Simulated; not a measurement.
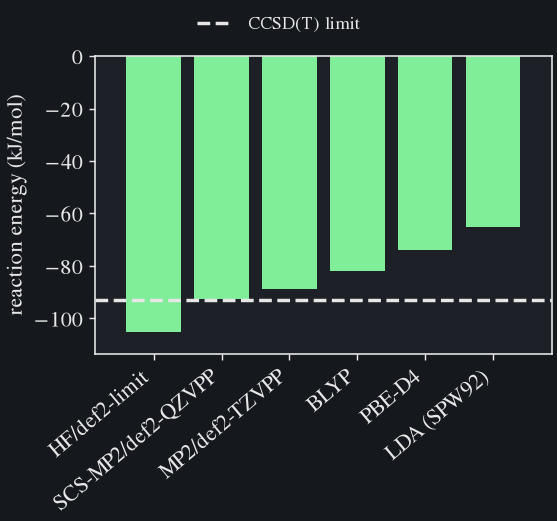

Electronic reaction energy of C₆H₆O₂ (Oc1ccc(O)cc1) + H₂ ([H][H]) → C₆H₆O (Oc1ccccc1) + H₂O (O) (SMILES in brackets) at several levels (functionals in def2-TZVPP unless a basis is named), isolated molecules at PBE0-D4 triple-zeta geometries, minima by their frequencies, no zero-point or thermal terms. The line is frozen-core CCSD(T) at the basis limit (MP2 extrapolated from triple and quadruple zeta, plus CCSD(T) less MP2 in a smaller set). No dispersion term is added to BLYP. The distance of SCS-MP2/def2-QZVPP and MP2/def2-TZVPP to the limit includes basis error. The limit lies 4.0 kJ/mol from CCSD(T)/def2-TZVPP, so the line itself is uncertain by a part of that.

**Which level comes closest to the line (CCSD(T) limit), and which misses most?**

Closest SCS-MP2/def2-QZVPP (−92.8 kJ/mol), against −93.1 kJ/mol; farthest LDA (SPW92) (−65.1 kJ/mol).

**What range do the values span, the line included?**

From −105.1 kJ/mol (HF/def2-limit) to −65.1 kJ/mol (LDA (SPW92)).
